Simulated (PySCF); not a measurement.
C$_{6}$H$_{8}$O$_{2}$SSi (SMILES O=C(C[SiH2]O)c1cccs1)

| atom | x (Å) | y (Å) | z (Å) |
| --- | --- | --- | --- |
| O | -1.7774 | 0.9138 | -0.0743 |
| C | -0.5737 | 0.7479 | 0.0992 |
| C | 0.4206 | 1.7298 | -0.3804 |
| Si | 0.3303 | 1.6606 | -2.3098 |
| O | -1.2320 | 1.5933 | -2.7016 |
| C | -0.0879 | -0.4851 | 0.7098 |
| C | -0.8700 | -1.5082 | 1.1866 |
| C | -0.1241 | -2.5717 | 1.7194 |
| C | 1.2181 | -2.3526 | 1.6419 |
| S | 1.5965 | -0.8447 | 0.9262 |
| H | 0.1039 | 2.7299 | -0.0913 |
| H | 1.4192 | 1.5414 | -0.0015 |
| H | 1.0260 | 0.4547 | -2.7562 |
| H | 0.8940 | 2.8952 | -2.8396 |
| H | -1.8621 | 1.4277 | -1.9875 |
| H | -1.9438 | -1.4716 | 1.1467 |
| H | -0.5599 | -3.4597 | 2.1413 |
| H | 2.0135 | -2.9947 | 1.9660 |

Geometry: GFN2-xTB.

All numbers below come from PBE0/pcSseg-1, SCF density, gas phase, non-relativistic in PySCF.

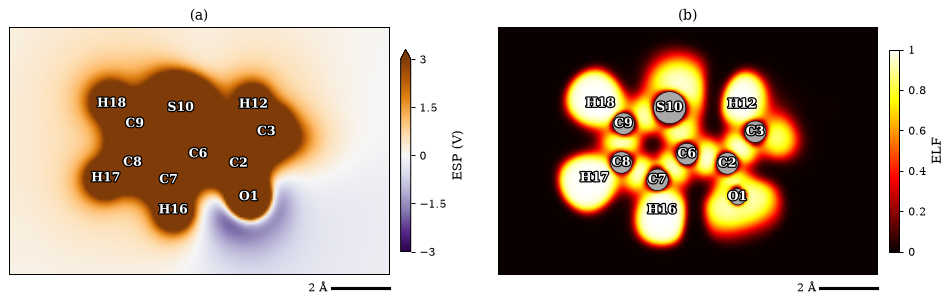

Figure 1. (a) molecular electrostatic potential; (b) ELF on the plane of atoms C8, C9 and S10. Grey discs cover the atomic cores in the ELF map.

Q: What does the map show?

A:
- The plane passes through O, C, S and H nuclei.
- C–O (1.23 Å): the ELF peaks at about 0.85 between the atoms; a short, multiple covalent bond.
- C–C (1.36 Å): the ELF peaks at about 0.95 between the atoms; a covalent bond.
- C–S (1.71 Å): the ELF peaks at about 0.90 between the atoms; a covalent bond.
- C–C (1.40 Å): the ELF peaks at about 0.95 between the atoms; localised, covalent bonding.
- The ELF also peaks beside O1 and S10, away from the bonds: lone-pair regions.
- In this plane, outside the dense part of the molecule, the potential is most negative (−1.9 V) near O1.

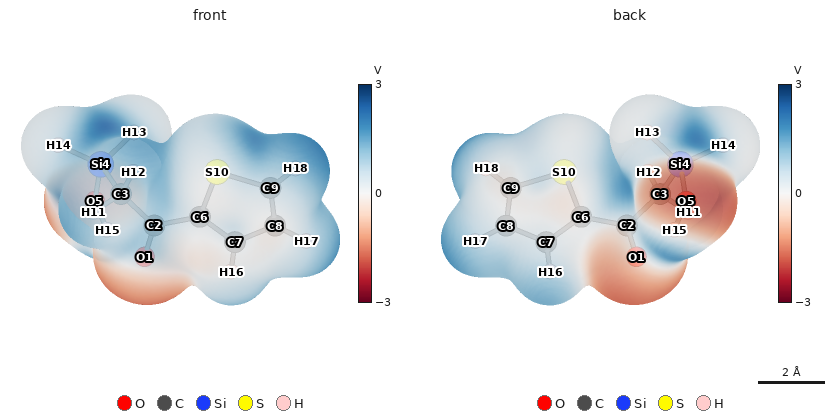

Figure 2. The electrostatic potential painted on the density surface at 0.004 e/bohr³, seen from the front and from behind; red is negative and blue positive.

Q: Which sites attract a positive test charge, and which a negative one?

A: A positive charge is drawn to the negative regions and a negative charge to the positive ones. The most negative region (about −1.9 V) lies over O5, the most positive (about +2.1 V) over Si4. O5 is a likely acceptor of a hydrogen bond.

Time and hardware: the PBE0/pcSseg-1 NMR shielding run behind this (18 atoms in its input) took 65 s (wall time) on one thread of Arm Neoverse V1, with a peak memory of 1.1 GiB. The host was shared with other jobs.
